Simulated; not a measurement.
# C₂H₇BO₂S···H₂: what the fields show

The calculation's input:

```
crystal:
  periodic: [false, false, false]
  atoms:
    - {symbol: B, position_ang: [0.136815, -0.782807, -0.204833]}
    - {symbol: S, position_ang: [1.525946, -1.786195, 0.437830]}
    - {symbol: O, position_ang: [-0.143151, -0.989417, -1.513080]}
    - {symbol: C, position_ang: [-1.185605, -0.272651, -2.145496]}
    - {symbol: O, position_ang: [-0.598542, 0.113038, 0.503040]}
    - {symbol: C, position_ang: [-0.390946, 0.423020, 1.858807]}
    - {symbol: H, position_ang: [2.380058, 1.307911, -0.160197]}
    - {symbol: H, position_ang: [2.192689, 2.031373, -0.166621]}
    - {symbol: H, position_ang: [1.498865, -1.324686, 1.695996]}
    - {symbol: H, position_ang: [-1.220651, -0.599255, -3.184370]}
    - {symbol: H, position_ang: [-1.000604, 0.803909, -2.110987]}
    - {symbol: H, position_ang: [-2.148584, -0.475446, -1.670146]}
    - {symbol: H, position_ang: [-0.517083, -0.459928, 2.493104]}
    - {symbol: H, position_ang: [0.605622, 0.844740, 2.021571]}
    - {symbol: H, position_ang: [-1.134931, 1.166393, 2.145483]}
basis:
  gaussian: {orbitals: def2-TZVPP}
hamiltonian: {xc: pbe0, dispersion: d4}
output: {orbitals: {seedname: orbitals}}
```

Command:

```sh
dft run in.yaml --threads 2 --pin off --events-out ev --progress --plain --max-ram 20480MiB --backend cpu
```

The reactant side of a reaction path; geometry: PBE0-D4/def2-TZVP.

Level of theory: RKS PBE0-D4/def2-TZVPP.

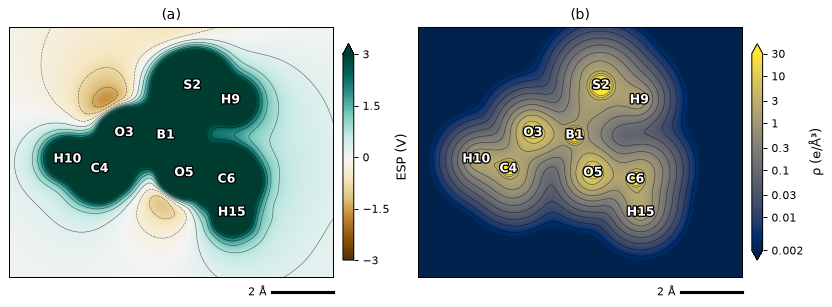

Figure 1. (a) molecular electrostatic potential; (b) electron density on the plane of atoms O3, C4 and H10.

Question: Interpret the plot.

Answer:
- Atoms in the plane: B, S, O, C and H.
- B–O (1.35 Å): the density is about 2.2 e/Å³ at the midpoint.
- C–O (1.41 Å): ρ is about 2.1 e/Å³ halfway, with its minimum of 1.7 e/Å³ about 0.5 Å from C.
- B–S (1.83 Å): ρ at the midpoint is about 1.2 e/Å³.
- C–H (1.09 Å): ρ is about 2.1 e/Å³ halfway.
- S–H (1.34 Å): ρ is about 1.5 e/Å³ halfway.
- Outside the dense part of the complex the potential is most negative (−1.6 V) near O3.

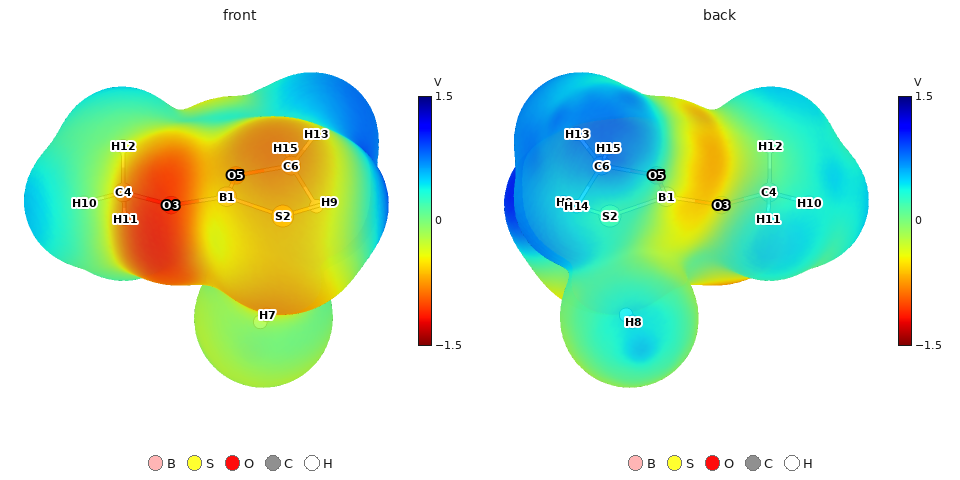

Figure 2. The molecular electrostatic potential painted on the density surface at 0.001 e/bohr³, seen from the front and from behind; the colour scale runs from red (negative) to blue (positive).

Question: Describe the electrostatic potential map.

Answer: The most negative region (about −1.1 V, or −25 kcal/mol for a unit charge) lies over O3, the most positive (about +1.0 V, or +23 kcal/mol for a unit charge) over H9. O3 is a likely acceptor of a hydrogen bond.

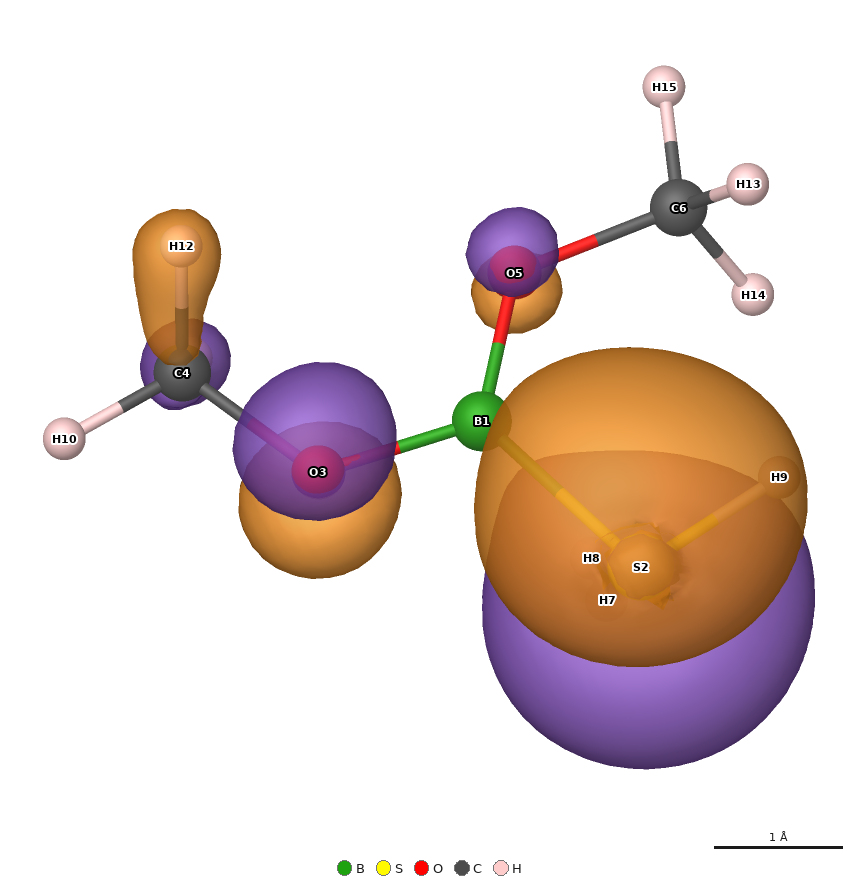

Figure 3. The HOMO at ±0.1 Å⁻³ᐟ² (orange and purple are the two phases), seen at a tilt.

Question: Describe this orbital and give its energy.

Answer: By Hirshfeld shares it lies mainly on S2 (about 75 %) and O3 (about 10 %); largely a lone pair of S2. Its energy is −7.40 eV.

Timing: a run of the PBE0-D4/def2-TZVPP calculation behind this (15 atoms in its input) took 7 s of wall time on 2 threads of AMD EPYC 7R13. The host was shared, so the time is rough. The program was a development build.
